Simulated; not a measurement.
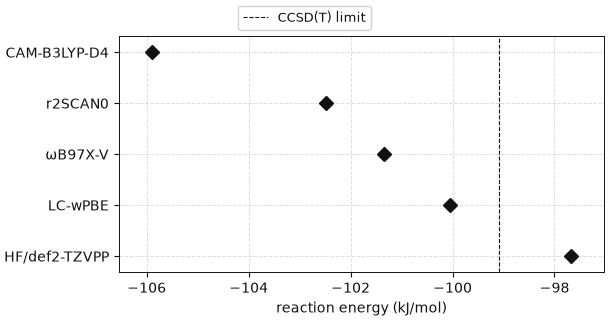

Electronic reaction energy of CH₄Ge ([CH3][GeH]) [singlet] + NH₃ (N) → GeNH₃ ([NH2][GeH]) [singlet] + CH₄ (C) (SMILES in brackets) at several levels (functionals in def2-TZVPP unless a basis is named), isolated molecules at PBE0-D4 triple-zeta geometries, minima by their frequencies, no zero-point or thermal terms. The line is frozen-core CCSD(T) at the basis limit (MP2 extrapolated from triple and quadruple zeta, plus CCSD(T) less MP2 in a smaller set). No dispersion term is added to r2SCAN0 and LC-wPBE.

**What do zero-point energy and temperature add?**

Zero-point change 4.0 kJ/mol; at 298.15 K and 1 bar the CCSD(T) limit plus thermal terms gives an enthalpy of reaction of −96.7 and a free energy of −90.8 kJ/mol (harmonic PBE0-D4 modes, ideal gas).

**Which level comes closest to the line (CCSD(T) limit), and which misses most?**

Closest LC-wPBE (−100.0 kJ/mol), against −99.1 kJ/mol; farthest CAM-B3LYP-D4 (−105.9 kJ/mol).

Known limits of this run: no scalar relativity up to krypton; outer-core shells are correlated without core-valence functions, which makes the correlated values less sure.
